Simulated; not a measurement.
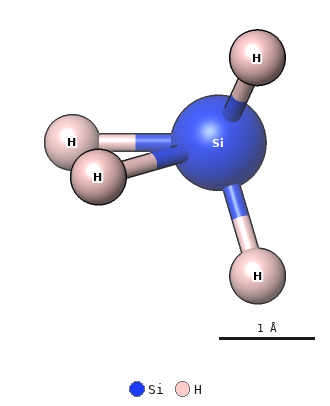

**Figure 1.** The input geometry (ball-and-stick view, seen at a tilt). Bond lengths as drawn: H–Si 1.50 to 1.67 Å.

# Molecular dynamics, with input and output: SiH$_{4}$ (part 1 of 3)

- system: SiH$_{4}$
- method: RKS B3LYP-D4/def2-SVP

It belongs to a series of runs on one base structure; here: dynamics from the highest image of the converged band.

Input file:
```yaml
crystal:
  periodic: [false, false, false]
  atoms:
    - { symbol: Si, position_ang: [-0.375769, 0.0, 0.385829] }
    - { symbol: H, position_ang: [0.898112, 0.0, 1.247679] }
    - { symbol: H, position_ang: [1.277029, -1.0e-06, 0.178585] }
    - { symbol: H, position_ang: [-0.296336, 1.217513, -0.479096] }
    - { symbol: H, position_ang: [-0.296336, -1.217513, -0.479096] }
basis:
  gaussian: { orbitals: def2-SVP }
hamiltonian:
  xc: b3lyp
  dispersion: d4
md:
  timestep: 0.5
  n_steps: 200
  ensemble: nve
  temperature: 300.0
  initial_velocities: maxwell_boltzmann
  seed: 10332
```

Run on 1 thread of AMD EPYC (Zen 3), 64 GiB of memory available, shared host.

Run as:
```bash
dft run input.yaml --threads 1 --pin off --max-ram 2048MiB --backend cpu --events-out ev --progress --plain --runs-dir out
```

Log:
```
Engine: dft, x86_64-unknown-linux-gnu
Functional definition: B3LYP
  parameter a0 = 0.2
  parameter ax = 0.72
  parameter ac = 0.81
  exchange = (1 - a0 - ax)*slater_x + ax*b88_x + a0*exact_x
  correlation = (1 - ac)*vwn_rpa_c + ac*lyp_c
397 factors; integrals over basis functions are off by at most 3.1e-4 eV
mean field evaluation 1: about -7937.6430 eV, gradient 9.4e0 eV
mean field evaluation 2: about -7937.8781 eV, gradient 6.0e0 eV
mean field evaluation 4: about -7938.0382 eV, gradient 3.8e-1 eV
mean field evaluation 8: about -7938.0387 eV, gradient 1.4e-3 eV
mean field -7938.03866162 eV, -291.7175402188 hartree, gradient 8.2e-6 eV, S^2 0.000000; 0 other end points of the search recorded, 0 dependent functions left out
the calculation of the forces begins
reference -7938.03885488 eV, -291.7175473207 hartree; 9, 9 occupied and 29, 29 virtual orbitals, 397 factors
md step     0: t =     0.00 fs  T =   300.0 K  F+E_penalty+E_count = -7938.11029618 eV  E_kin = 0.116334 eV  conserved = -7937.99396218 eV  (22 SCF iters)
these checks for a lower state are left out or cut short: starts, cluster_reference, orbital_swaps, neighbouring_geometries, increment
397 factors; integrals over basis functions are off by at most 3.2e-4 eV
mean field evaluation 16: about -7938.0361 eV, gradient 1.0e-5 eV
mean field -7938.03612824 eV, -291.7174471188 hartree, gradient 1.2e-5 eV, S^2 0.000000; 0 other end points of the search recorded, 0 dependent functions left out
the calculation of the forces begins
reference -7938.03632149 eV, -291.7174542205 hartree; 9, 9 occupied and 29, 29 virtual orbitals, 397 factors
md step     1: t =     0.50 fs  T =   293.3 K  F+E_penalty+E_count = -7938.10767477 eV  E_kin = 0.113726 eV  conserved = -7937.99394862 eV  (21 SCF iters)
[... from here on the SCF iterations and repeated set-up lines of each step are left out, up to the last step ...]
md step     2: t =     1.00 fs  T =   274.6 K  F+E_penalty+E_count = -7938.10036912 eV  E_kin = 0.106477 eV  conserved = -7937.99389226 eV  (21 SCF iters)
md step     3: t =     1.50 fs  T =   246.3 K  F+E_penalty+E_count = -7938.08931244 eV  E_kin = 0.095512 eV  conserved = -7937.99379998 eV  (21 SCF iters)
md step     4: t =     2.00 fs  T =   212.3 K  F+E_penalty+E_count = -7938.07600180 eV  E_kin = 0.082317 eV  conserved = -7937.99368525 eV  (21 SCF iters)
md step     5: t =     2.50 fs  T =   177.2 K  F+E_penalty+E_count = -7938.06227306 eV  E_kin = 0.068705 eV  conserved = -7937.99356833 eV  (20 SCF iters)
md step     6: t =     3.00 fs  T =   145.7 K  F+E_penalty+E_count = -7938.04998610 eV  E_kin = 0.056515 eV  conserved = -7937.99347085 eV  (20 SCF iters)
md step     7: t =     3.50 fs  T =   121.9 K  F+E_penalty+E_count = -7938.04068818 eV  E_kin = 0.047277 eV  conserved = -7937.99341083 eV  (20 SCF iters)
md step     8: t =     4.00 fs  T =   108.1 K  F+E_penalty+E_count = -7938.03533426 eV  E_kin = 0.041936 eV  conserved = -7937.99339781 eV  (20 SCF iters)
md step     9: t =     4.50 fs  T =   105.0 K  F+E_penalty+E_count = -7938.03413877 eV  E_kin = 0.040708 eV  conserved = -7937.99343038 eV  (19 SCF iters)
md step    10: t =     5.00 fs  T =   111.1 K  F+E_penalty+E_count = -7938.03659621 eV  E_kin = 0.043099 eV  conserved = -7937.99349712 eV  (21 SCF iters)
md step    11: t =     5.50 fs  T =   124.0 K  F+E_penalty+E_count = -7938.04165702 eV  E_kin = 0.048077 eV  conserved = -7937.99358041 eV  (20 SCF iters)
md step    12: t =     6.00 fs  T =   140.1 K  F+E_penalty+E_count = -7938.04800070 eV  E_kin = 0.054339 eV  conserved = -7937.99366155 eV  (20 SCF iters)
md step    13: t =     6.50 fs  T =   156.3 K  F+E_penalty+E_count = -7938.05432952 eV  E_kin = 0.060605 eV  conserved = -7937.99372487 eV  (21 SCF iters)
md step    14: t =     7.00 fs  T =   169.8 K  F+E_penalty+E_count = -7938.05961637 eV  E_kin = 0.065856 eV  conserved = -7937.99376012 eV  (21 SCF iters)
md step    15: t =     7.50 fs  T =   179.2 K  F+E_penalty+E_count = -7938.06326857 eV  E_kin = 0.069504 eV  conserved = -7937.99376416 eV  (21 SCF iters)
md step    16: t =     8.00 fs  T =   184.3 K  F+E_penalty+E_count = -7938.06519341 eV  E_kin = 0.071455 eV  conserved = -7937.99373845 eV  (21 SCF iters)
md step    17: t =     8.50 fs  T =   185.9 K  F+E_penalty+E_count = -7938.06578048 eV  E_kin = 0.072093 eV  conserved = -7937.99368770 eV  (20 SCF iters)
md step    18: t =     9.00 fs  T =   186.2 K  F+E_penalty+E_count = -7938.06581956 eV  E_kin = 0.072199 eV  conserved = -7937.99362056 eV  (21 SCF iters)
md step    19: t =     9.50 fs  T =   187.8 K  F+E_penalty+E_count = -7938.06636787 eV  E_kin = 0.072821 eV  conserved = -7937.99354688 eV  (20 SCF iters)
md step    20: t =    10.00 fs  T =   193.7 K  F+E_penalty+E_count = -7938.06859051 eV  E_kin = 0.075113 eV  conserved = -7937.99347786 eV  (21 SCF iters)
md step    21: t =    10.50 fs  T =   206.7 K  F+E_penalty+E_count = -7938.07358672 eV  E_kin = 0.080163 eV  conserved = -7937.99342377 eV  (21 SCF iters)
md step    22: t =    11.00 fs  T =   229.1 K  F+E_penalty+E_count = -7938.08222469 eV  E_kin = 0.088832 eV  conserved = -7937.99339308 eV  (21 SCF iters)
md step    23: t =    11.50 fs  T =   262.0 K  F+E_penalty+E_count = -7938.09500518 eV  E_kin = 0.101614 eV  conserved = -7937.99339165 eV  (21 SCF iters)
md step    24: t =    12.00 fs  T =   305.7 K  F+E_penalty+E_count = -7938.11197255 eV  E_kin = 0.118552 eV  conserved = -7937.99342094 eV  (22 SCF iters)
md step    25: t =    12.50 fs  T =   359.0 K  F+E_penalty+E_count = -7938.13269027 eV  E_kin = 0.139212 eV  conserved = -7937.99347821 eV  (21 SCF iters)
md step    26: t =    13.00 fs  T =   419.6 K  F+E_penalty+E_count = -7938.15628373 eV  E_kin = 0.162729 eV  conserved = -7937.99355479 eV  (22 SCF iters, 3 dispersion substeps)
md step    27: t =    13.50 fs  T =   484.5 K  F+E_penalty+E_count = -7938.18154104 eV  E_kin = 0.187898 eV  conserved = -7937.99364291 eV  (22 SCF iters, 3 dispersion substeps)
md step    28: t =    14.00 fs  T =   550.1 K  F+E_penalty+E_count = -7938.20706236 eV  E_kin = 0.213330 eV  conserved = -7937.99373211 eV  (22 SCF iters, 3 dispersion substeps)
md step    29: t =    14.50 fs  T =   612.8 K  F+E_penalty+E_count = -7938.23142938 eV  E_kin = 0.237618 eV  conserved = -7937.99381141 eV  (21 SCF iters, 3 dispersion substeps)
md step    30: t =    15.00 fs  T =   669.2 K  F+E_penalty+E_count = -7938.25337835 eV  E_kin = 0.259506 eV  conserved = -7937.99387228 eV  (19 SCF iters, 3 dispersion substeps)
md step    31: t =    15.50 fs  T =   717.0 K  F+E_penalty+E_count = -7938.27194679 eV  E_kin = 0.278039 eV  conserved = -7937.99390770 eV  (19 SCF iters, 3 dispersion substeps)
md step    32: t =    16.00 fs  T =   754.7 K  F+E_penalty+E_count = -7938.28657889 eV  E_kin = 0.292664 eV  conserved = -7937.99391473 eV  (19 SCF iters, 3 dispersion substeps)
md step    33: t =    16.50 fs  T =   782.1 K  F+E_penalty+E_count = -7938.29716740 eV  E_kin = 0.303272 eV  conserved = -7937.99389569 eV  (19 SCF iters, 3 dispersion substeps)
md step    34: t =    17.00 fs  T =   799.8 K  F+E_penalty+E_count = -7938.30402057 eV  E_kin = 0.310164 eV  conserved = -7937.99385614 eV  (20 SCF iters, 3 dispersion substeps)
md step    35: t =    17.50 fs  T =   809.6 K  F+E_penalty+E_count = -7938.30776102 eV  E_kin = 0.313954 eV  conserved = -7937.99380667 eV  (20 SCF iters, 3 dispersion substeps)
md step    36: t =    18.00 fs  T =   813.4 K  F+E_penalty+E_count = -7938.30916225 eV  E_kin = 0.315403 eV  conserved = -7937.99375969 eV  (20 SCF iters, 3 dispersion substeps)
md step    37: t =    18.50 fs  T =   812.9 K  F+E_penalty+E_count = -7938.30895748 eV  E_kin = 0.315231 eV  conserved = -7937.99372671 eV  (20 SCF iters, 3 dispersion substeps)
md step    38: t =    19.00 fs  T =   809.6 K  F+E_penalty+E_count = -7938.30766451 eV  E_kin = 0.313949 eV  conserved = -7937.99371535 eV  (19 SCF iters, 3 dispersion substeps)
md step    39: t =    19.50 fs  T =   803.9 K  F+E_penalty+E_count = -7938.30547530 eV  E_kin = 0.311749 eV  conserved = -7937.99372650 eV  (20 SCF iters, 3 dispersion substeps)
md step    40: t =    20.00 fs  T =   795.5 K  F+E_penalty+E_count = -7938.30224395 eV  E_kin = 0.308490 eV  conserved = -7937.99375435 eV  (19 SCF iters, 3 dispersion substeps)
md step    41: t =    20.50 fs  T =   783.4 K  F+E_penalty+E_count = -7938.29756393 eV  E_kin = 0.303775 eV  conserved = -7937.99378865 eV  (19 SCF iters, 3 dispersion substeps)
md step    42: t =    21.00 fs  T =   766.1 K  F+E_penalty+E_count = -7938.29089521 eV  E_kin = 0.297078 eV  conserved = -7937.99381752 eV  (21 SCF iters, 3 dispersion substeps)
md step    43: t =    21.50 fs  T =   742.4 K  F+E_penalty+E_count = -7938.28173585 eV  E_kin = 0.287904 eV  conserved = -7937.99383155 eV  (20 SCF iters, 3 dispersion substeps)
md step    44: t =    22.00 fs  T =   711.7 K  F+E_penalty+E_count = -7938.26981858 eV  E_kin = 0.275993 eV  conserved = -7937.99382581 eV  (20 SCF iters, 3 dispersion substeps)
md step    45: t =    22.50 fs  T =   674.1 K  F+E_penalty+E_count = -7938.25521504 eV  E_kin = 0.261413 eV  conserved = -7937.99380228 eV  (20 SCF iters, 3 dispersion substeps)
md step    46: t =    23.00 fs  T =   630.6 K  F+E_penalty+E_count = -7938.23829250 eV  E_kin = 0.244527 eV  conserved = -7937.99376587 eV  (20 SCF iters, 3 dispersion substeps)
md step    47: t =    23.50 fs  T =   582.5 K  F+E_penalty+E_count = -7938.21961507 eV  E_kin = 0.225892 eV  conserved = -7937.99372293 eV  (20 SCF iters, 3 dispersion substeps)
md step    48: t =    24.00 fs  T =   531.7 K  F+E_penalty+E_count = -7938.19984929 eV  E_kin = 0.206172 eV  conserved = -7937.99367744 eV  (20 SCF iters, 3 dispersion substeps)
md step    49: t =    24.50 fs  T =   479.8 K  F+E_penalty+E_count = -7938.17970294 eV  E_kin = 0.186071 eV  conserved = -7937.99363153 eV  (20 SCF iters, 3 dispersion substeps)
md step    50: t =    25.00 fs  T =   428.9 K  F+E_penalty+E_count = -7938.15989833 eV  E_kin = 0.166314 eV  conserved = -7937.99358441 eV  (20 SCF iters, 3 dispersion substeps)
md step    51: t =    25.50 fs  T =   380.7 K  F+E_penalty+E_count = -7938.14117822 eV  E_kin = 0.147643 eV  conserved = -7937.99353546 eV  (20 SCF iters, 3 dispersion substeps)
md step    52: t =    26.00 fs  T =   337.4 K  F+E_penalty+E_count = -7938.12431469 eV  E_kin = 0.130829 eV  conserved = -7937.99348566 eV  (20 SCF iters, 3 dispersion substeps)
md step    53: t =    26.50 fs  T =   300.8 K  F+E_penalty+E_count = -7938.11009013 eV  E_kin = 0.116651 eV  conserved = -7937.99343951 eV  (20 SCF iters, 3 dispersion substeps)
md step    54: t =    27.00 fs  T =   272.9 K  F+E_penalty+E_count = -7938.09922432 eV  E_kin = 0.105820 eV  conserved = -7937.99340474 eV  (21 SCF iters, 3 dispersion substeps)
md step    55: t =    27.50 fs  T =   255.0 K  F+E_penalty+E_count = -7938.09225430 eV  E_kin = 0.098865 eV  conserved = -7937.99338945 eV  (19 SCF iters, 3 dispersion substeps)
md step    56: t =    28.00 fs  T =   247.6 K  F+E_penalty+E_count = -7938.08941016 eV  E_kin = 0.096012 eV  conserved = -7937.99339824 eV  (19 SCF iters, 3 dispersion substeps)
md step    57: t =    28.50 fs  T =   250.4 K  F+E_penalty+E_count = -7938.09054548 eV  E_kin = 0.097116 eV  conserved = -7937.99342979 eV  (20 SCF iters, 3 dispersion substeps)
md step    58: t =    29.00 fs  T =   262.2 K  F+E_penalty+E_count = -7938.09515875 eV  E_kin = 0.101681 eV  conserved = -7937.99347757 eV  (20 SCF iters, 3 dispersion substeps)
md step    59: t =    29.50 fs  T =   281.0 K  F+E_penalty+E_count = -7938.10249449 eV  E_kin = 0.108961 eV  conserved = -7937.99353314 eV  (20 SCF iters, 3 dispersion substeps)
md step    60: t =    30.00 fs  T =   304.5 K  F+E_penalty+E_count = -7938.11167458 eV  E_kin = 0.118085 eV  conserved = -7937.99358954 eV  (20 SCF iters, 3 dispersion substeps)
md step    61: t =    30.50 fs  T =   330.5 K  F+E_penalty+E_count = -7938.12180778 eV  E_kin = 0.128165 eV  conserved = -7937.99364278 eV  (20 SCF iters, 3 dispersion substeps)
md step    62: t =    31.00 fs  T =   356.8 K  F+E_penalty+E_count = -7938.13205435 eV  E_kin = 0.138363 eV  conserved = -7937.99369119 eV  (21 SCF iters, 3 dispersion substeps)
md step    63: t =    31.50 fs  T =   381.5 K  F+E_penalty+E_count = -7938.14165588 eV  E_kin = 0.147922 eV  conserved = -7937.99373363 eV  (21 SCF iters, 3 dispersion substeps)
md step    64: t =    32.00 fs  T =   402.8 K  F+E_penalty+E_count = -7938.14995700 eV  E_kin = 0.156190 eV  conserved = -7937.99376730 eV  (21 SCF iters, 3 dispersion substeps)
md step    65: t =    32.50 fs  T =   419.5 K  F+E_penalty+E_count = -7938.15644335 eV  E_kin = 0.162655 eV  conserved = -7937.99378865 eV  (20 SCF iters, 3 dispersion substeps)
md step    66: t =    33.00 fs  T =   430.7 K  F+E_penalty+E_count = -7938.16079590 eV  E_kin = 0.167003 eV  conserved = -7937.99379316 eV  (21 SCF iters, 3 dispersion substeps)
md step    67: t =    33.50 fs  T =   436.3 K  F+E_penalty+E_count = -7938.16295213 eV  E_kin = 0.169173 eV  conserved = -7937.99377930 eV  (21 SCF iters, 3 dispersion substeps)
md step    68: t =    34.00 fs  T =   436.8 K  F+E_penalty+E_count = -7938.16313634 eV  E_kin = 0.169388 eV  conserved = -7937.99374838 eV  (21 SCF iters, 3 dispersion substeps)
md step    69: t =    34.50 fs  T =   433.6 K  F+E_penalty+E_count = -7938.16183158 eV  E_kin = 0.168124 eV  conserved = -7937.99370789 eV  (20 SCF iters, 3 dispersion substeps)
md step    70: t =    35.00 fs  T =   428.1 K  F+E_penalty+E_count = -7938.15966313 eV  E_kin = 0.165993 eV  conserved = -7937.99367030 eV  (21 SCF iters, 3 dispersion substeps)
md step    71: t =    35.50 fs  T =   421.8 K  F+E_penalty+E_count = -7938.15720807 eV  E_kin = 0.163559 eV  conserved = -7937.99364889 eV  (21 SCF iters, 3 dispersion substeps)
md step    72: t =    36.00 fs  T =   415.5 K  F+E_penalty+E_count = -7938.15479172 eV  E_kin = 0.161139 eV  conserved = -7937.99365235 eV  (21 SCF iters, 3 dispersion substeps)
md step    73: t =    36.50 fs  T =   409.2 K  F+E_penalty+E_count = -7938.15235774 eV  E_kin = 0.158678 eV  conserved = -7937.99367973 eV  (20 SCF iters, 3 dispersion substeps)
md step    74: t =    37.00 fs  T =   401.7 K  F+E_penalty+E_count = -7938.14948203 eV  E_kin = 0.155761 eV  conserved = -7937.99372065 eV  (21 SCF iters, 3 dispersion substeps)
md step    75: t =    37.50 fs  T =   391.4 K  F+E_penalty+E_count = -7938.14552982 eV  E_kin = 0.151770 eV  conserved = -7937.99376009 eV  (20 SCF iters, 3 dispersion substeps)
md step    76: t =    38.00 fs  T =   376.8 K  F+E_penalty+E_count = -7938.13988490 eV  E_kin = 0.146100 eV  conserved = -7937.99378534 eV  (20 SCF iters, 3 dispersion substeps)
md step    77: t =    38.50 fs  T =   356.8 K  F+E_penalty+E_count = -7938.13214852 eV  E_kin = 0.138359 eV  conserved = -7937.99378955 eV  (21 SCF iters, 3 dispersion substeps)
md step    78: t =    39.00 fs  T =   331.3 K  F+E_penalty+E_count = -7938.12224013 eV  E_kin = 0.128466 eV  conserved = -7937.99377412 eV  (21 SCF iters, 3 dispersion substeps)
md step    79: t =    39.50 fs  T =   300.8 K  F+E_penalty+E_count = -7938.11038290 eV  E_kin = 0.116638 eV  conserved = -7937.99374511 eV  (20 SCF iters, 3 dispersion substeps)
md step    80: t =    40.00 fs  T =   266.4 K  F+E_penalty+E_count = -7938.09701628 eV  E_kin = 0.103307 eV  conserved = -7937.99370922 eV  (20 SCF iters, 3 dispersion substeps)
md step    81: t =    40.50 fs  T =   229.6 K  F+E_penalty+E_count = -7938.08269346 eV  E_kin = 0.089022 eV  conserved = -7937.99367157 eV  (20 SCF iters, 3 dispersion substeps)
md step    82: t =    41.00 fs  T =   191.8 K  F+E_penalty+E_count = -7938.06800865 eV  E_kin = 0.074375 eV  conserved = -7937.99363332 eV  (20 SCF iters, 3 dispersion substeps)
md step    83: t =    41.50 fs  T =   154.7 K  F+E_penalty+E_count = -7938.05357865 eV  E_kin = 0.059987 eV  conserved = -7937.99359198 eV  (20 SCF iters, 3 dispersion substeps)
md step    84: t =    42.00 fs  T =   120.0 K  F+E_penalty+E_count = -7938.04007099 eV  E_kin = 0.046526 eV  conserved = -7937.99354522 eV  (21 SCF iters, 3 dispersion substeps)
md step    85: t =    42.50 fs  T =    89.6 K  F+E_penalty+E_count = -7938.02823793 eV  E_kin = 0.034745 eV  conserved = -7937.99349321 eV  (19 SCF iters, 3 dispersion substeps)
md step    86: t =    43.00 fs  T =    65.7 K  F+E_penalty+E_count = -7938.01890932 eV  E_kin = 0.025468 eV  conserved = -7937.99344128 eV  (20 SCF iters, 3 dispersion substeps)
md step    87: t =    43.50 fs  T =    50.3 K  F+E_penalty+E_count = -7938.01290635 eV  E_kin = 0.019507 eV  conserved = -7937.99339921 eV  (20 SCF iters, 3 dispersion substeps)
md step    88: t =    44.00 fs  T =    45.1 K  F+E_penalty+E_count = -7938.01088626 eV  E_kin = 0.017508 eV  conserved = -7937.99337849 eV  (20 SCF iters, 3 dispersion substeps)
md step    89: t =    44.50 fs  T =    51.0 K  F+E_penalty+E_count = -7938.01317287 eV  E_kin = 0.019787 eV  conserved = -7937.99338539 eV  (20 SCF iters, 3 dispersion substeps)
md step    90: t =    45.00 fs  T =    67.7 K  F+E_penalty+E_count = -7938.01965783 eV  E_kin = 0.026239 eV  conserved = -7937.99341893 eV  (20 SCF iters, 3 dispersion substeps)
md step    91: t =    45.50 fs  T =    93.7 K  F+E_penalty+E_count = -7938.02981628 eV  E_kin = 0.036345 eV  conserved = -7937.99347157 eV  (21 SCF iters, 3 dispersion substeps)
md step    92: t =    46.00 fs  T =   127.1 K  F+E_penalty+E_count = -7938.04282368 eV  E_kin = 0.049290 eV  conserved = -7937.99353323 eV  (19 SCF iters, 3 dispersion substeps)
md step    93: t =    46.50 fs  T =   165.3 K  F+E_penalty+E_count = -7938.05771292 eV  E_kin = 0.064118 eV  conserved = -7937.99359523 eV  (20 SCF iters, 3 dispersion substeps)
md step    94: t =    47.00 fs  T =   205.9 K  F+E_penalty+E_count = -7938.07351034 eV  E_kin = 0.079858 eV  conserved = -7937.99365216 eV  (20 SCF iters, 3 dispersion substeps)
md step    95: t =    47.50 fs  T =   246.6 K  F+E_penalty+E_count = -7938.08932431 eV  E_kin = 0.095623 eV  conserved = -7937.99370132 eV  (21 SCF iters, 3 dispersion substeps)
md step    96: t =    48.00 fs  T =   285.4 K  F+E_penalty+E_count = -7938.10439418 eV  E_kin = 0.110655 eV  conserved = -7937.99373937 eV  (21 SCF iters, 3 dispersion substeps)
md step    97: t =    48.50 fs  T =   320.7 K  F+E_penalty+E_count = -7938.11813040 eV  E_kin = 0.124366 eV  conserved = -7937.99376429 eV  (21 SCF iters, 3 dispersion substeps)
md step    98: t =    49.00 fs  T =   351.7 K  F+E_penalty+E_count = -7938.13015013 eV  E_kin = 0.136377 eV  conserved = -7937.99377336 eV  (21 SCF iters, 3 dispersion substeps)
md step    99: t =    49.50 fs  T =   377.9 K  F+E_penalty+E_count = -7938.14031427 eV  E_kin = 0.146548 eV  conserved = -7937.99376597 eV  (21 SCF iters, 3 dispersion substeps)
md step   100: t =    50.00 fs  T =   399.7 K  F+E_penalty+E_count = -7938.14874085 eV  E_kin = 0.154998 eV  conserved = -7937.99374334 eV  (21 SCF iters, 3 dispersion substeps)
md step   101: t =    50.50 fs  T =   417.9 K  F+E_penalty+E_count = -7938.15577844 eV  E_kin = 0.162067 eV  conserved = -7937.99371184 eV  (20 SCF iters, 3 dispersion substeps)
md step   102: t =    51.00 fs  T =   433.8 K  F+E_penalty+E_count = -7938.16191339 eV  E_kin = 0.168232 eV  conserved = -7937.99368135 eV  (21 SCF iters, 3 dispersion substeps)
md step   103: t =    51.50 fs  T =   448.6 K  F+E_penalty+E_count = -7938.16761663 eV  E_kin = 0.173953 eV  conserved = -7937.99366394 eV  (20 SCF iters, 3 dispersion substeps)
md step   104: t =    52.00 fs  T =   462.9 K  F+E_penalty+E_count = -7938.17316028 eV  E_kin = 0.179491 eV  conserved = -7937.99366917 eV  (21 SCF iters, 3 dispersion substeps)
md step   105: t =    52.50 fs  T =   476.5 K  F+E_penalty+E_count = -7938.17847222 eV  E_kin = 0.184773 eV  conserved = -7937.99369917 eV  (21 SCF iters, 3 dispersion substeps)
```

Cost: the B3LYP-D4/def2-SVP dynamics run behind this (5 atoms in its input) needed 2.9 min on one thread of AMD EPYC 7R43 (Zen 3). The machine was shared with other jobs. The program was a development build.
